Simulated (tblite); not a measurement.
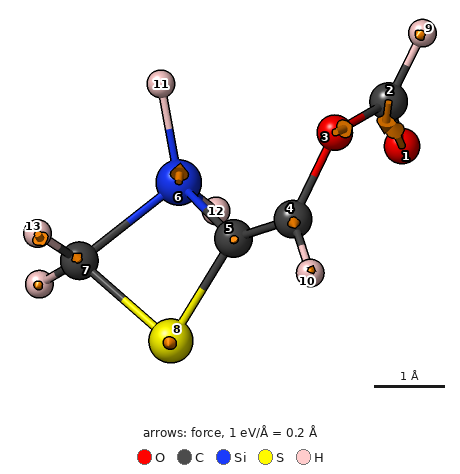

Starting geometry of C4H6O2SSi with the computed forces as orange arrows. A ball-and-stick model, seen from a free direction.

Method: tblite 0.8.0, GFN2-xTB geometry optimisation, gas phase. 

Question: Is this structure relaxed? If not, where do the atoms go?

Answer: It isn't relaxed: the largest force vector, on an O atom, is 3.54 eV/Å. The final displacements follow the starting forces only in part (cosine between the two patterns 0.36). Over 68 geometry steps the energy falls by 27.3 kcal/mol. The atom that moves furthest after the best rigid fit is an O atom (1.37 Å). By element the largest moves are O 1.37 Å, S 1.00 Å, H 0.81 Å, C 0.24 Å, Si 0.24 Å. Some distances before and after: O–Si 3.295 → 2.288 Å, C–O 1.394 → 1.296 Å, C–Si 1.881 → 1.953 Å, C–Si 1.836 → 1.898 Å. Among the angles between lasting bonds that change: Si–C–S 86.9° → 99.1°, Si–C–S 84.3° → 94.2°, C–Si–H 115.8° → 106.5°. Among other motions, torsion angles change about C–O by about 60°, C–Si by about 35°, C–Si by about 35°. The run took 0.8 s on 1 thread of Intel(R) Xeon(R) Processor @ 2.70GHz (shared host).
